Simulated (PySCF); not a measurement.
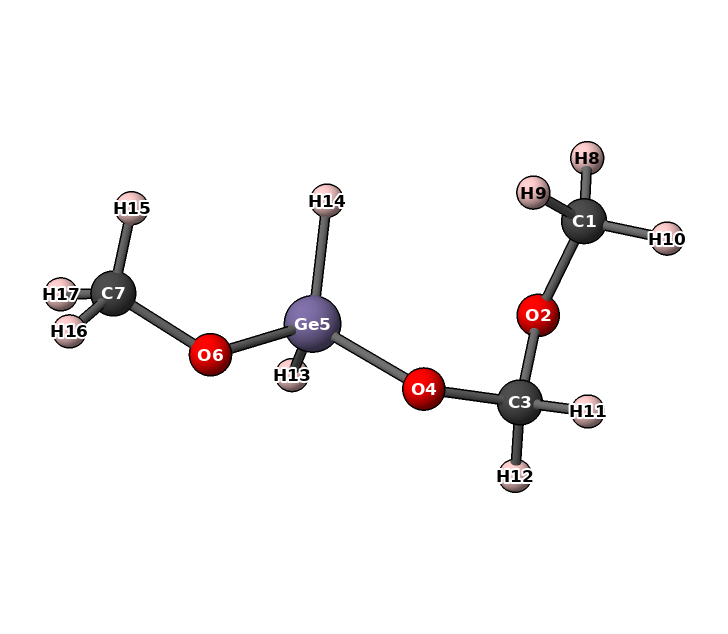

The questions are on isotropic NMR shieldings of the O atoms. Geometry: an image of a reaction path computed with GFN2-xTB, not a minimum. Properties computed with GIAO PBE0/pcSseg-1 NMR shielding, non-relativistic, gas phase (PySCF 2.14.0).

List the isotropic NMR shieldings of the O atoms.

```
atom  σ (ppm)
  O2    259.7
  O4    262.5
  O6    332.7
```

Cost: the PBE0/pcSseg-1 NMR shielding run behind this (17 atoms in its input) took 20 s of wall time on one thread of AMD EPYC 9R14, with a peak memory of 0.97 GiB. The host was shared with other jobs.
